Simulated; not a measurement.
**FH₅N₂OSi (SMILES N[Si](N)(O)F): density, localisation and related maps**

The calculation's input:

```
crystal:
  periodic: [false, false, false]
  atoms:
    - {symbol: F, position_ang: [0.589430, -1.010190, -1.484376]}
    - {symbol: "N", position_ang: [-1.535022, -0.249202, 0.239916]}
    - {symbol: "N", position_ang: [0.658288, -1.727019, 1.024125]}
    - {symbol: O, position_ang: [0.769087, 1.045794, 0.109138]}
    - {symbol: Si, position_ang: [0.128360, -0.479241, -0.023235]}
    - {symbol: H, position_ang: [-2.001220, 0.596773, -0.057356]}
    - {symbol: H, position_ang: [-2.162872, -1.034075, 0.341372]}
    - {symbol: H, position_ang: [0.554437, -1.626181, 2.025479]}
    - {symbol: H, position_ang: [1.464864, -2.288333, 0.783585]}
    - {symbol: H, position_ang: [1.580494, 1.187798, -0.397373]}
basis:
  gaussian:
    orbitals: def2-TZVPD
hamiltonian:
  xc: pbe0
output: {forces: true, orbitals: {seedname: orbitals}}
```

Launched as:

```sh
dft run input.yaml --threads 1 --pin off --max-ram 2610MiB --events-out events.jsonl --progress --plain --runs-dir runs
```

Geometry: B3LYP/6-31G*.

All numbers below come from an electronic-structure code, isolated molecule in a Gaussian basis; Kohn-Sham density functional theory, functional PBE0.

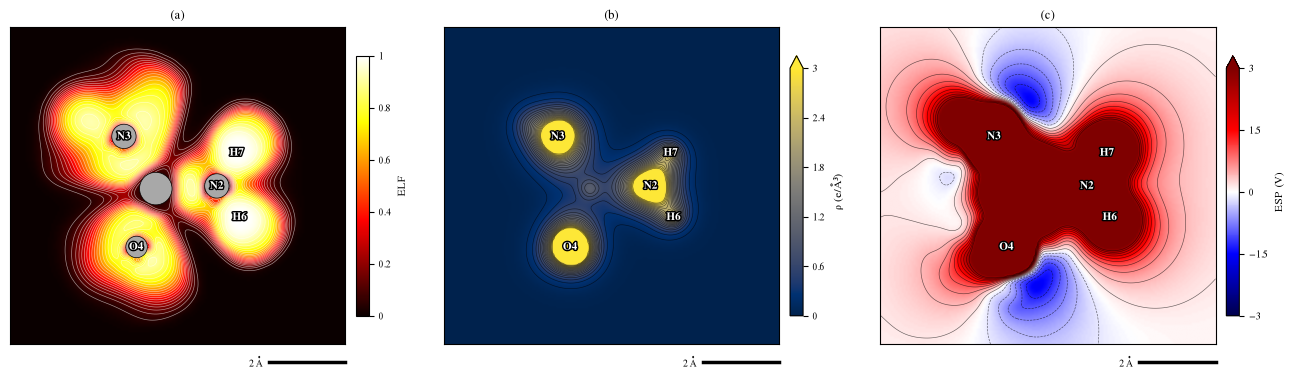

Figure 1. (a) electron localisation function; (b) total electron density; (c) molecular electrostatic potential on the plane of atoms H6, N2 and H7. Grey discs cover the atomic cores in the ELF map.

Interpret the plot.

Answer.
- Atoms in the plane: N, O and H.
- N–H (1.01 Å): the density is about 2.9 e/Å³ at the midpoint; the ELF climbs to about 1 towards the hydrogen, as it does in any bond to H (an ordinary covalent bond to hydrogen).
- The ELF also peaks beside O4 and N3, away from the bonds: lone-pair regions.
- In this plane, outside the dense part of the molecule, the potential is most negative (−1.6 V) near O4.

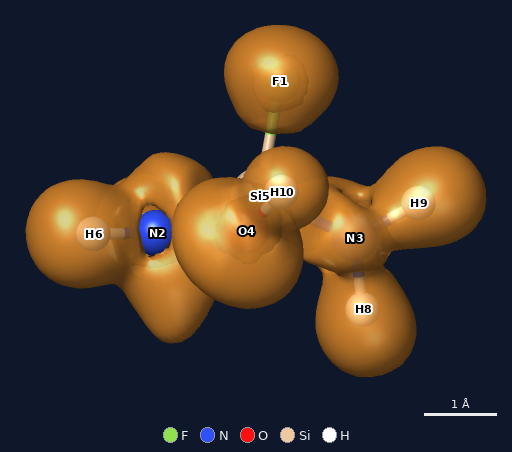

Figure 2. Isosurface of the electron localisation function at 0.75 (orange), seen from one side. Only the valence region is drawn (cores and ρ < 0.01 e/Å³ removed).

Identify the bonds, lone pairs and shells in this picture.

Answer. The ELF exceeds this value in one region wrapped around F (its lone pairs, merged into a ring or cap), two joined regions spread over several atoms (H, N), in which their bonds and any lone pairs are merged and one joined region spread over several atoms (H, O), in which their bonds and any lone pairs are merged.


Si–F (1.62 Å): the ELF peaks at about 0.85 in the valence shell of F, 0.6 Å from its nucleus, and is about 0.50 at the midpoint. Si–O (1.66 Å): the ELF peaks at about 0.90 between the atoms: a shared but strongly polarised pair.

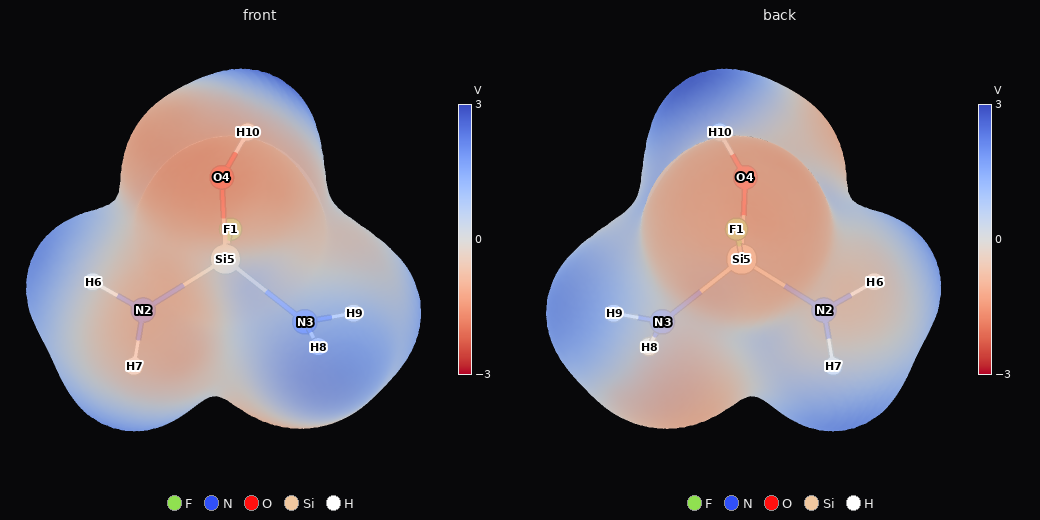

Figure 3. The electrostatic potential painted on the density surface at 0.002 e/bohr³, seen from the front and from behind; red is negative and blue positive.

Where is the surface potential most negative and most positive?

Answer. The most negative region (about −1.4 V) lies over O4, the most positive (about +2.5 V) over H10. O4 is a likely acceptor of a hydrogen bond.

What dipole moment does the calculation give?

Answer. Its dipole moment is 1.00 D.

Timing: the run behind this (10 atoms in its input) took 8.4 s of wall time on one thread of Intel Xeon 6975P-C (Granite Rapids). The host was shared with other jobs. The program was a development build.
